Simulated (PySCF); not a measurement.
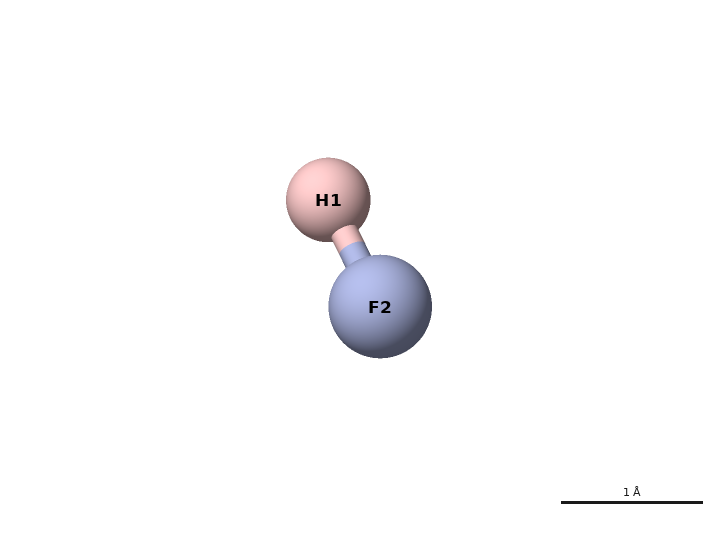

The atoms are numbered. The computed structure is the end point of a PBE0-D4/def2-TZVP optimisation. No frequency run is at hand to confirm it as a minimum.

Give the bond lengths.

```
 bond  length (Å)
H1–F2       0.920
```

The PBE0-D4/def2-TZVP relaxation behind this (2 atoms in its input) took 1.3 s on 4 threads of Arm Neoverse V2. The host was shared with other jobs.
